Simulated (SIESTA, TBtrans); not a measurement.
# Transport through two Fe(100) faces with their outer planes 2.6 Å apart, first of a series, part 3 of 5

How does the conductance change along a series of junctions, the first being two Fe(100) faces with their outer planes 2.6 Å apart? The current runs along the third cell vector; the first and last atoms are layers of the leads.

SIESTA 5.4.2 and TBtrans 5.4.2; PBE, numerical atomic orbitals (DZP), PseudoDojo norm-conserving files converted to PSML; Green functions with half-infinite leads (the session's first sound run).

So far. Step 2 (The electrode): SIESTA lists orbital radii in bohr. The longest on the lead's atoms, 6.58 bohr, is 3.48 Å, so two such orbitals overlap up to 6.96 Å; the nearest atoms of layers two apart are 10.11 Å apart. The projectors of the pseudopotentials let the Hamiltonian reach a little farther than the overlap. Step 3 (Self-consistent junction, 0 V, case gap 2.6 Å): This run is periodic; the leads' self-energies come in only at the next step.

**4. T(E) at 0 V, case gap 2.6 Å**

This step: PBE, numerical atomic orbitals (DZP), PseudoDojo norm-conserving files converted to PSML; Hamiltonian of the periodic cell between leads' self-energies (TBtrans 5.4.2).

T(E) comes from the Green function of the saved Hamiltonian with both leads attached, energy by energy.

TBT.fdf reads:

```
TS.Voltage 0 eV
TBT.HS DEV.TSHS
%block TBT.k
  18 0 0 0.0
  0 18 0 0.0
  0 0 1 0.0
%endblock TBT.k
%block TBT.Contour.line
  from -1.02 eV to 1.02 eV
  delta 0.04 eV
  method mid-rule
%endblock TBT.Contour.line
TBT.T.Bulk true
TBT.DOS.Gf true
TBT.T.Eig 0
TBT.Elecs.Eta 0.0001 eV
%include DEV.fdf
```

The run is started by

```bash
$ OMP_NUM_THREADS=1 mpirun -n 4 tbtrans TBT.fdf > s0.tbt0.out
```

The program printed:

```text
[set-up: chosen lines alone; mixer, timer, moment and ruler lines and repeats of a warning are left out throughout]
                           *  WELCOME TO TBtrans  *
reinit: Reading from file TBT.fdf
reinit: System Label: DEV
tbt: Number of transport k-points = 164
tbt: Electronic temperature (reference)             =  300.0000 K
tbt: No applied bias
tbt:           >> Electrodes <<
tbt: >> Left
tbt:   Chemical shift                               =    0.000000 eV
tbt:   Electronic temperature                       =  300.000000 K
tbt:   Electrode self-energy imaginary Eta          =  0.1000E-03 eV
tbt: >> Right
tbt:   Chemical shift                               =    0.000000 eV
tbt:   Electronic temperature                       =  300.000000 K
tbt:   Electrode self-energy imaginary Eta          =  0.1000E-03 eV
ts:              >> TBtrans contour <<
 Left principal cell is perfect!
 Right principal cell is perfect!
Region (4): [A]-device
  [ 7 -- 10 ]
  [ 1 -- 6 ]
  [ 7 -- 10 ]
  [ 11 -- 16 ]
  [ 7 -- 10 ]
Region (2): [TRI] device region
tbt: [memory] sum of electrode and sparse: 8.025 MB
tbt: Estimated file size of DEV.TBT_UP.nc: 9.805 MB
[...]
Currents (ensure entire Fermi function window):
Left -> Right, V [V] / I [A]:  0.00000     V /  0.00000     A
Left -> Right, V [V] / P [W]:  0.00000     V /  0.00000     W
[...]
tbt: Estimated file size of DEV.TBT_DN.nc: 9.805 MB
[...]
Currents (ensure entire Fermi function window):
Left -> Right, V [V] / I [A]:  0.00000     V /  0.00000     A
Left -> Right, V [V] / P [W]:  0.00000     V /  0.00000     W
```

Run time: 4.9 min. Hardware: 4 MPI ranks of Intel Xeon 6975P-C (Granite Rapids), shared host; peak memory 0.3 GiB.

Numbers from this step:

| Item | Value |
| --- | --- |
| transmission of spin up | 0.6839 |
| transmission of spin down | 0.2477 |
| open channels, spin up | 1.942 |
| open channels, spin down | 0.8695 |
| conductance | 0.4679 G₀ |
| conductance per area | 4.53e14 S/m² |

Each spin. Transmission against energy, zero at the Fermi level:

```tsv
energy (eV)	up	down
-1.000	0.471	0.310
-0.840	0.620	0.435
-0.800	0.598	0.491
-0.760	0.613	0.522
-0.600	0.641	0.489
-0.400	0.642	0.430
-0.200	0.703	0.308
0.000	0.684	0.248
0.200	0.692	0.119
0.400	0.756	0.0769
0.600	0.840	0.128
0.640	0.840	0.135
0.800	0.838	0.169
1.000	0.817	0.257
```

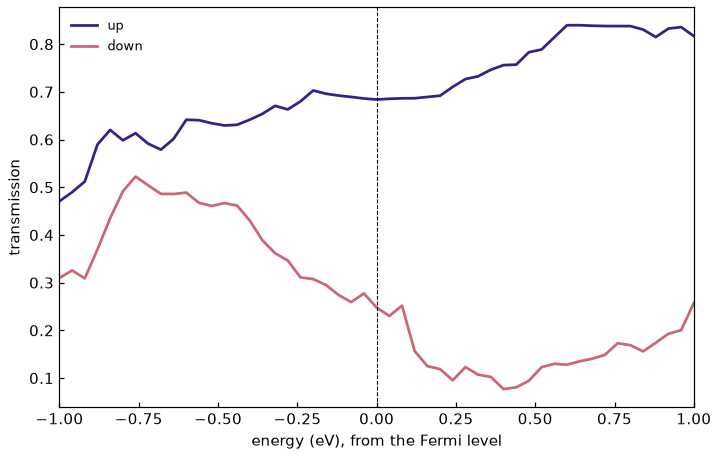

Transmission against energy.

At the mean Fermi level; k in fractions of b1, b2. Transmission by k, spin up, the first 40 of 164 rows:

```tsv
k1	k2	weight	t
-0.4444	0	0.006173	0.9
-0.3889	0	0.006173	0.9367
-0.3333	0	0.006173	0.9758
-0.2778	0	0.006173	0.9981
-0.2222	0	0.006173	1
-0.1667	0	0.006173	0.9899
-0.1111	0	0.006173	0.9782
-0.05556	0	0.006173	0.9756
0	0	0.003086	0.9748
0.5	0	0.003086	0.001752
-0.4444	0.05556	0.006173	0.795
-0.3889	0.05556	0.006173	0.9089
-0.3333	0.05556	0.006173	0.9655
-0.2778	0.05556	0.006173	0.9955
-0.2222	0.05556	0.006173	1.001
-0.1667	0.05556	0.006173	0.9944
-0.1111	0.05556	0.006173	0.9813
-0.05556	0.05556	0.006173	0.9778
0	0.05556	0.006173	0.9756
0.05556	0.05556	0.006173	0.9778
0.1111	0.05556	0.006173	0.9813
0.1667	0.05556	0.006173	0.9944
0.2222	0.05556	0.006173	1.001
0.2778	0.05556	0.006173	0.9955
0.3333	0.05556	0.006173	0.9655
0.3889	0.05556	0.006173	0.9089
0.4444	0.05556	0.006173	0.795
0.5	0.05556	0.006173	3.24e-8
-0.4444	0.1111	0.006173	0.684
-0.3889	0.1111	0.006173	0.7871
-0.3333	0.1111	0.006173	0.9141
-0.2778	0.1111	0.006173	0.9819
-0.2222	0.1111	0.006173	1.002
-0.1667	0.1111	0.006173	0.9984
-0.1111	0.1111	0.006173	0.9877
-0.05556	0.1111	0.006173	0.9813
0	0.1111	0.006173	0.9782
0.05556	0.1111	0.006173	0.9813
0.1111	0.1111	0.006173	0.9877
0.1667	0.1111	0.006173	0.9984
```

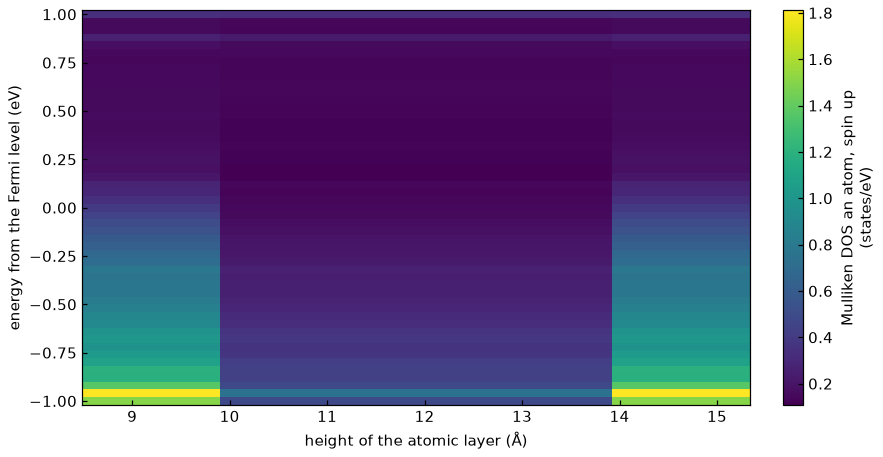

Mulliken DOS an atom, spin up over height of the atomic layer and energy from the Fermi level.

At the mean Fermi level; k in fractions of b1, b2. Transmission by k, spin down, the first 40 of 164 rows:

```tsv
k1	k2	weight	t
-0.4444	0	0.006173	0.7152
-0.3889	0	0.006173	1.49e-4
-0.3333	0	0.006173	0.01224
-0.2778	0	0.006173	0.0304
-0.2222	0	0.006173	0.03828
-0.1667	0	0.006173	0.05352
-0.1111	0	0.006173	0.08113
-0.05556	0	0.006173	0.1112
0	0	0.003086	0.2798
0.5	0	0.003086	0.9521
-0.4444	0.05556	0.006173	1.408
-0.3889	0.05556	0.006173	0.7465
-0.3333	0.05556	0.006173	0.01153
-0.2778	0.05556	0.006173	0.8071
-0.2222	0.05556	0.006173	0.3215
-0.1667	0.05556	0.006173	0.01357
-0.1111	0.05556	0.006173	0.2092
-0.05556	0.05556	0.006173	0.1529
0	0.05556	0.006173	0.1112
0.05556	0.05556	0.006173	0.1529
0.1111	0.05556	0.006173	0.2092
0.1667	0.05556	0.006173	0.01357
0.2222	0.05556	0.006173	0.3215
0.2778	0.05556	0.006173	0.8071
0.3333	0.05556	0.006173	0.01153
0.3889	0.05556	0.006173	0.7465
0.4444	0.05556	0.006173	1.408
0.5	0.05556	0.006173	0.9969
-0.4444	0.1111	0.006173	4.28e-7
-0.3889	0.1111	0.006173	0.4789
-0.3333	0.1111	0.006173	0.8659
-0.2778	0.1111	0.006173	0.973
-0.2222	0.1111	0.006173	0.6937
-0.1667	0.1111	0.006173	0.1111
-0.1111	0.1111	0.006173	0.1497
-0.05556	0.1111	0.006173	0.2092
0	0.1111	0.006173	0.08113
0.05556	0.1111	0.006173	0.2092
0.1111	0.1111	0.006173	0.1497
0.1667	0.1111	0.006173	0.1111
```

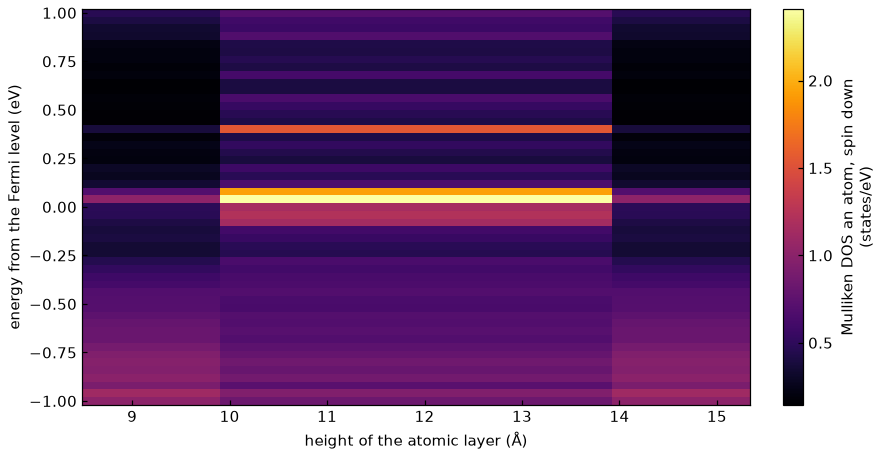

Mulliken DOS an atom, spin down over height of the atomic layer and energy from the Fermi level.

Each spin. Table of open channels of the lead by energy, zero at the Fermi level:

```tsv
energy (eV)	up	down
-1.000	2.67	2.23
-0.800	2.56	2.68
-0.600	2.30	2.44
-0.400	2.23	1.88
-0.200	2.20	1.12
0.000	1.94	0.870
0.200	1.28	0.758
0.400	0.978	0.845
0.600	1.10	1.01
0.800	1.10	1.23
1.000	1.13	1.90
```

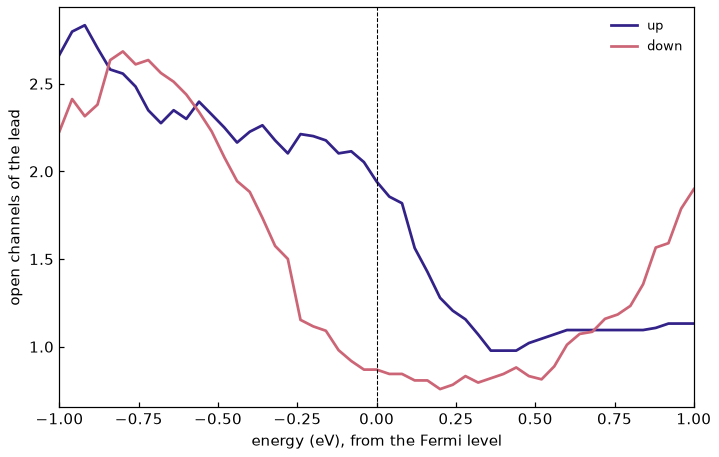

Open channels of the lead, plotted against energy.

Each spin; device region. The density of states by energy, zero at the Fermi level; read off at these points; values in states/eV:

```tsv
energy (eV)	up	down
-1.000	3.97	3.68
-0.960	5.12	4.12
-0.840	3.27	3.52
-0.680	2.80	3.00
-0.520	2.26	2.68
-0.400	2.07	2.54
-0.240	1.78	1.62
-0.080	1.32	3.10
0.000	1.06	3.30
0.080	0.835	5.25
0.240	0.608	1.18
0.400	0.552	3.85
0.520	0.552	1.41
0.680	0.557	1.63
0.840	0.650	1.30
0.880	0.980	2.02
1.000	1.32	2.32
```

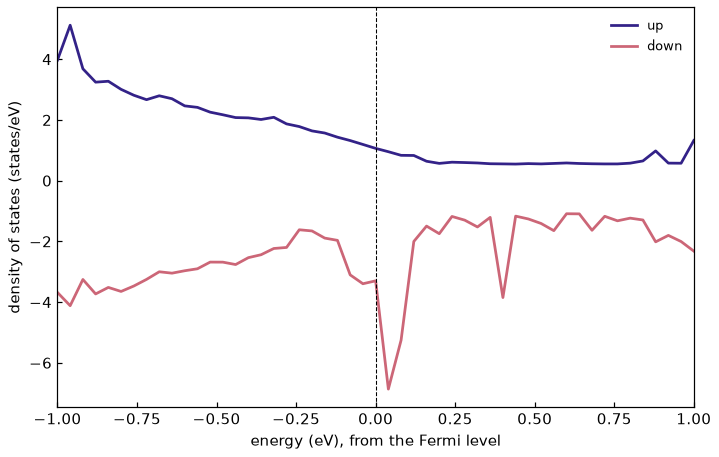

Density of states against energy. Down spins are drawn negative.

The conductance is 0.468 G0. By hand: With G0 = 2e²/h = 77.48 µS, G = 0.468 × 77.48 µS = 36.2 µS, a resistance of 27.6 kΩ a cell. Per area that is a resistance of 0.00221 Ω µm².

**5. Self-consistent junction, 0 V, case gap 3.1 Å**

This step: PBE, numerical atomic orbitals (DZP), PseudoDojo norm-conserving files converted to PSML; periodic run of the junction (SIESTA 5.4.2).

Changed here: gap 3.1 Å.

DEV.fdf reads:

```
SystemLabel DEV
NumberOfAtoms 16
NumberOfSpecies 1
%block ChemicalSpeciesLabel
  1 26 Fe
%endblock ChemicalSpeciesLabel
LatticeConstant 1.0 Ang
%block LatticeVectors
  2.830000 0.000000 0.000000
  0.000000 2.830000 0.000000
  0.000000 0.000000 24.325000
%endblock LatticeVectors
AtomicCoordinatesFormat Ang
%block AtomicCoordinatesAndAtomicSpecies
  0.000000 0.000000 0.707500 1
  1.415000 1.415000 2.122500 1
  0.000000 0.000000 3.537500 1
  1.415000 1.415000 4.952500 1
  0.000000 0.000000 6.367500 1
  1.415000 1.415000 7.782500 1
  0.000000 0.000000 9.197500 1
  1.415000 1.415000 10.612500 1
  0.000000 0.000000 13.712500 1
  1.415000 1.415000 15.127500 1
  0.000000 0.000000 16.542500 1
  1.415000 1.415000 17.957500 1
  0.000000 0.000000 19.372500 1
  1.415000 1.415000 20.787500 1
  0.000000 0.000000 22.202500 1
  1.415000 1.415000 23.617500 1
%endblock AtomicCoordinatesAndAtomicSpecies
%block DM.InitSpin
  1 2.50
  2 2.50
  3 2.50
  4 2.50
  5 2.50
  6 2.50
  7 2.50
  8 2.50
  9 2.50
  10 2.50
  11 2.50
  12 2.50
  13 2.50
  14 2.50
  15 2.50
  16 2.50
%endblock DM.InitSpin
XC.Functional GGA
XC.Authors PBE
PAO.BasisSize DZP
PAO.EnergyShift 0.01 Ry
PAO.SplitNorm 0.15
Mesh.Cutoff 300 Ry
ElectronicTemperature 300 K
Spin polarized
MaxSCFIterations 200
SCF.MustConverge true
SCF.DM.Tolerance 0.0001
SCF.H.Tolerance 0.001 eV
SCF.Mixer.Method Pulay
SCF.Mixer.Weight 0.05
SCF.Mixer.History 10
WriteMullikenPop 1
%block kgrid.MonkhorstPack
  10 0 0 0.0
  0 10 0 0.0
  0 0 2 0.0
%endblock kgrid.MonkhorstPack
%block TS.Elecs
  Left
  Right
%endblock TS.Elecs
%block TS.Elec.Left
  HS ELEC.TSHS
  DM-init bulk
  chemical-potential Left
  semi-inf-direction -A3
  electrode-position 1
  bulk true
  Eta 0.0001 eV
  Out-of-core true
  tbt.Out-of-core false
%endblock TS.Elec.Left
%block TS.Elec.Right
  HS ELEC.TSHS
  DM-init bulk
  chemical-potential Right
  semi-inf-direction +A3
  electrode-position end -1
  bulk true
  Eta 0.0001 eV
  Out-of-core true
  tbt.Out-of-core false
%endblock TS.Elec.Right
%block TS.ChemPots
  Left
  Right
%endblock TS.ChemPots
%block TS.ChemPot.Left
  mu V/2
  contour.eq
    begin
      C-Left
      T-Left
    end
%endblock TS.ChemPot.Left
%block TS.Contour.C-Left
  part circle
  from -110.0 eV + V/2 to -10 kT + V/2
  points 40
  method g-legendre
%endblock TS.Contour.C-Left
%block TS.Contour.T-Left
  part tail
  from prev to inf
  points 10
  method g-fermi
%endblock TS.Contour.T-Left
%block TS.ChemPot.Right
  mu -V/2
  contour.eq
    begin
      C-Right
      T-Right
    end
%endblock TS.ChemPot.Right
%block TS.Contour.C-Right
  part circle
  from -110.0 eV - V/2 to -10 kT - V/2
  points 40
  method g-legendre
%endblock TS.Contour.C-Right
%block TS.Contour.T-Right
  part tail
  from prev to inf
  points 10
  method g-fermi
%endblock TS.Contour.T-Right
TS.Elecs.Neglect.Principal true
TS.Contours.Eq.Pole 2.5 eV
%block TS.Contours.nEq
  neq
%endblock TS.Contours.nEq
%block TS.Contour.nEq.neq
  part line
  from -|V|/2 - 5 kT to |V|/2 + 5 kT
  delta 0.02 eV
  method mid-rule
%endblock TS.Contour.nEq.neq
Diag.ParallelOverK true
SaveElectrostaticPotential true
DM.UseSaveDM true
SolutionMethod diagon
TS.HS.Save true
```

The run is started by

```bash
$ OMP_NUM_THREADS=1 mpirun -n 4 siesta DEV.fdf > s1.scf0.out
```

The program printed:

```text
[...]
initatomlists: Number of atoms, orbitals, and projectors:     16   304   288
siesta: k-grid: Number of k-points = 116
Attempting to read DM from file... Failed...
InitMesh: MESH = 30 x 30 x 256 = 230400
[...]
iscf     Eharris(eV)        E_KS(eV)     FreeEng(eV)     dDmax    Ef(eV) dHmax(eV)
[...]
scf:   35   -54552.271567   -54552.271554   -54552.308706  0.000140 -4.516026  0.001719
   scf:   36   -54552.271564   -54552.271559   -54552.308708  0.000063 -4.516003  0.001470
   scf:   37   -54552.271603   -54552.271580   -54552.308711  0.000171 -4.515928  0.001305
   scf:   38   -54552.271577   -54552.271579   -54552.308710  0.000026 -4.515940  0.000874
[...]
SCF Convergence by DM+H criterion
max |DM_out - DM_in|         :     0.0000262761
max |H_out - H_in|      (eV) :     0.0008738295
SCF cycle converged after 38 iterations
siesta:         Total =  -54552.271579
siesta:         Fermi =      -4.515940
Job completed
```

Wall time 2.6 min (4 MPI ranks); peak memory 0.96 GiB.

Mulliken moment by atom:

```tsv
atom	Mulliken moment (μB)
Fe1	2.20
Fe2	2.22
Fe3	2.23
Fe4	2.24
Fe5	2.29
Fe6	2.37
Fe7	2.37
Fe8	3.07
Fe9	3.07
Fe10	2.37
Fe11	2.37
Fe12	2.29
Fe13	2.24
Fe14	2.23
Fe15	2.22
Fe16	2.20
```

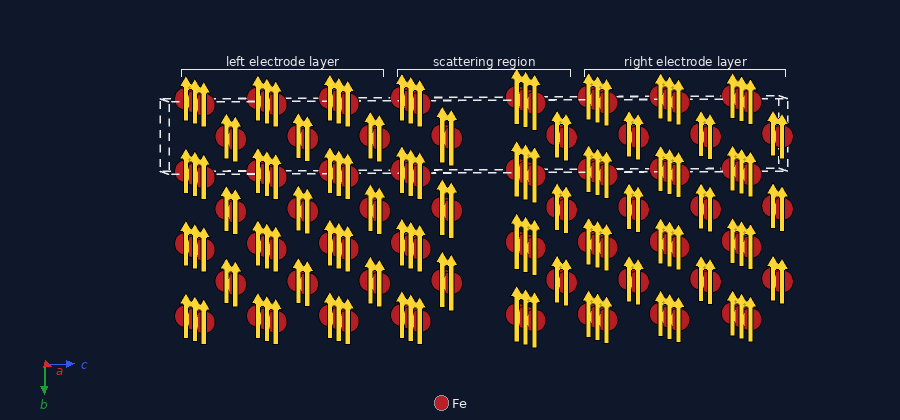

Mulliken moment as arrows, the longest 3.07 μB. Up and down stand for the sign. Arrows give size and sign along the axis of quantisation, drawn up and down the page. 2×3×1 cells are drawn. Some periodic images of atoms are drawn too.

**6. Transmission at zero bias, case gap 3.1 Å**

This step: PBE, numerical atomic orbitals (DZP), PseudoDojo norm-conserving files converted to PSML; Hamiltonian of the periodic cell between leads' self-energies (TBtrans 5.4.2).

TBT.fdf is that of step 4.

The run is started by

```bash
$ OMP_NUM_THREADS=1 mpirun -n 4 tbtrans TBT.fdf > s1.tbt0.out
```

The program printed:

```text
[set-up: chosen lines alone; mixer, timer, moment and ruler lines and repeats of a warning are left out throughout]
                           *  WELCOME TO TBtrans  *
reinit: Reading from file TBT.fdf
reinit: System Label: DEV
tbt: Number of transport k-points = 164
tbt: Electronic temperature (reference)             =  300.0000 K
tbt: No applied bias
tbt:           >> Electrodes <<
tbt: >> Left
tbt:   Chemical shift                               =    0.000000 eV
tbt:   Electronic temperature                       =  300.000000 K
[...]
Left principal cell is perfect!
 Right principal cell is perfect!
Region (4): [A]-device
  [ 7 -- 10 ]
  [ 1 -- 6 ]
  [ 7 -- 9 ]
  [ 11 -- 16 ]
  [ 8 -- 10 ]
Region (3): [TRI] device region
tbt: [memory] sum of electrode and sparse: 7.953 MB
tbt: Estimated file size of DEV.TBT_UP.nc: 9.804 MB
[...]
Currents (ensure entire Fermi function window):
Left -> Right, V [V] / I [A]:  0.00000     V /  0.00000     A
Left -> Right, V [V] / P [W]:  0.00000     V /  0.00000     W
[...]
tbt: Estimated file size of DEV.TBT_DN.nc: 9.804 MB
[...]
Currents (ensure entire Fermi function window):
Left -> Right, V [V] / I [A]:  0.00000     V /  0.00000     A
Left -> Right, V [V] / P [W]:  0.00000     V /  0.00000     W
```

Wall time 4.9 min (4 MPI ranks); peak memory 0.3 GiB.

Each spin. Table of transmission by energy, zero at the Fermi level:

```tsv
energy (eV)	up	down
-1.000	0.343	0.265
-0.880	0.382	0.285
-0.760	0.438	0.421
-0.640	0.449	0.394
-0.520	0.479	0.362
-0.400	0.496	0.353
-0.280	0.527	0.275
-0.160	0.557	0.223
-0.040	0.558	0.157
0.000	0.560	0.151
0.040	0.564	0.142
0.160	0.576	0.117
0.280	0.622	0.0540
0.400	0.646	0.0865
0.520	0.669	0.0733
0.640	0.700	0.101
0.760	0.708	0.0963
0.880	0.699	0.122
1.000	0.715	0.116
```

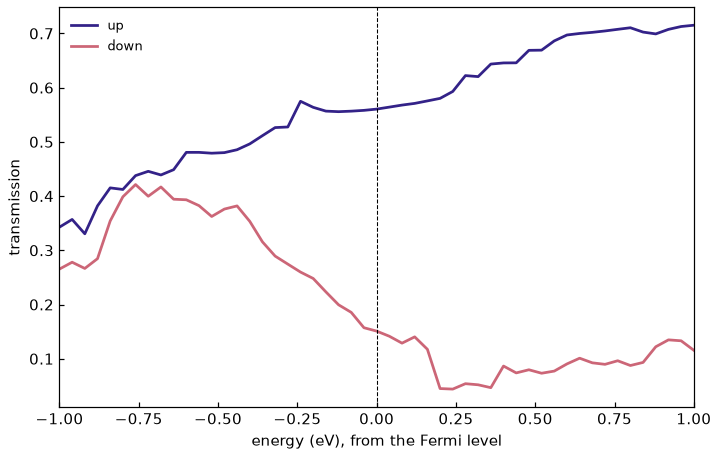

Transmission, plotted against energy.

The conductance is 0.357 G0, 24 % under that of the case gap 2.6 Å. Per area that is a resistance of 0.00290 Ω µm².

**7. The junction at zero bias, case gap 3.6 Å**

This step: PBE, numerical atomic orbitals (DZP), PseudoDojo norm-conserving files converted to PSML; periodic run of the junction (SIESTA 5.4.2).

Changed here: gap 3.6 Å.

DEV.fdf: that of step 5 with these lines changed.

```diff
@@ -10,3 +10,3 @@
   0.000000 2.830000 0.000000
-  0.000000 0.000000 24.325000
+  0.000000 0.000000 24.825000
 %endblock LatticeVectors
@@ -22,10 +22,10 @@
   1.415000 1.415000 10.612500 1
-  0.000000 0.000000 13.712500 1
-  1.415000 1.415000 15.127500 1
-  0.000000 0.000000 16.542500 1
-  1.415000 1.415000 17.957500 1
-  0.000000 0.000000 19.372500 1
-  1.415000 1.415000 20.787500 1
-  0.000000 0.000000 22.202500 1
-  1.415000 1.415000 23.617500 1
+  0.000000 0.000000 14.212500 1
+  1.415000 1.415000 15.627500 1
+  0.000000 0.000000 17.042500 1
+  1.415000 1.415000 18.457500 1
+  0.000000 0.000000 19.872500 1
+  1.415000 1.415000 21.287500 1
+  0.000000 0.000000 22.702500 1
+  1.415000 1.415000 24.117500 1
 %endblock AtomicCoordinatesAndAtomicSpecies
```

The run is started by

```bash
$ OMP_NUM_THREADS=1 mpirun -n 4 siesta DEV.fdf > s2.scf0.out
```

The program printed:

```text
[...]
initatomlists: Number of atoms, orbitals, and projectors:     16   304   288
siesta: k-grid: Number of k-points = 116
Attempting to read DM from file... Failed...
InitMesh: MESH = 30 x 30 x 270 = 243000
[...]
iscf     Eharris(eV)        E_KS(eV)     FreeEng(eV)     dDmax    Ef(eV) dHmax(eV)
[...]
scf:   36   -54551.900675   -54551.900666   -54551.935383  0.000090 -4.484860  0.001913
   scf:   37   -54551.900692   -54551.900679   -54551.935386  0.000144 -4.484853  0.001360
   scf:   38   -54551.900695   -54551.900687   -54551.935387  0.000101 -4.484864  0.001111
   scf:   39   -54551.900700   -54551.900693   -54551.935387  0.000089 -4.484841  0.000978
[...]
SCF Convergence by DM+H criterion
max |DM_out - DM_in|         :     0.0000890974
max |H_out - H_in|      (eV) :     0.0009776533
SCF cycle converged after 39 iterations
siesta:         Total =  -54551.900693
siesta:         Fermi =      -4.484841
Job completed
```

Wall time 2.6 min (4 MPI ranks); peak memory 0.97 GiB.

Mulliken moment by atom:

```tsv
atom	Mulliken moment (μB)
Fe1	2.20
Fe2	2.22
Fe3	2.23
Fe4	2.25
Fe5	2.29
Fe6	2.38
Fe7	2.36
Fe8	3.12
Fe9	3.12
Fe10	2.36
Fe11	2.38
Fe12	2.29
Fe13	2.25
Fe14	2.23
Fe15	2.22
Fe16	2.20
```

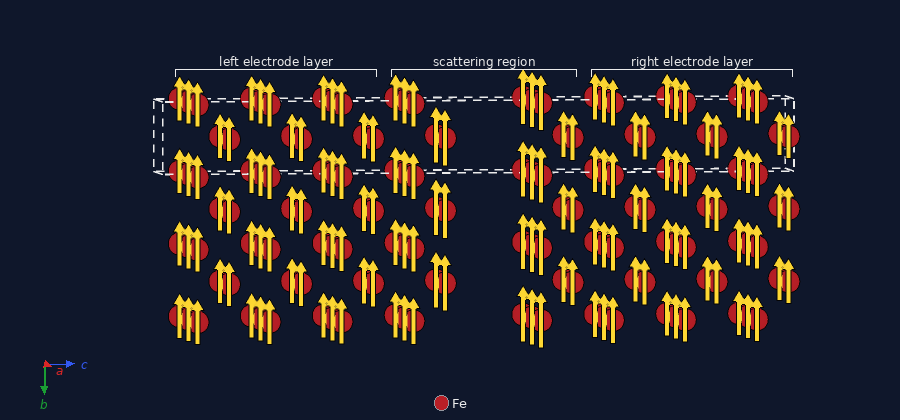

Mulliken moment as arrows, the longest 3.12 μB. Up and down stand for the sign. Arrows give size and sign along the axis of quantisation, drawn up and down the page. 2×3×1 cells are drawn. Some periodic images of atoms are drawn too.

(Part 3 of 5 ends here.)

[Logs are printed without paths, hosts, clocks, repeated set-up lines and the standing remarks that a program may print on its own settings, such as how far it seeks lower states.]

[Hosts, paths, dates, database ids (printed as entryN), source tags and the programs' standing remarks are cut or masked in the printed files.]

[The hand estimate by Mott's formula is printed only where it lies within 25 % of the full integral.]
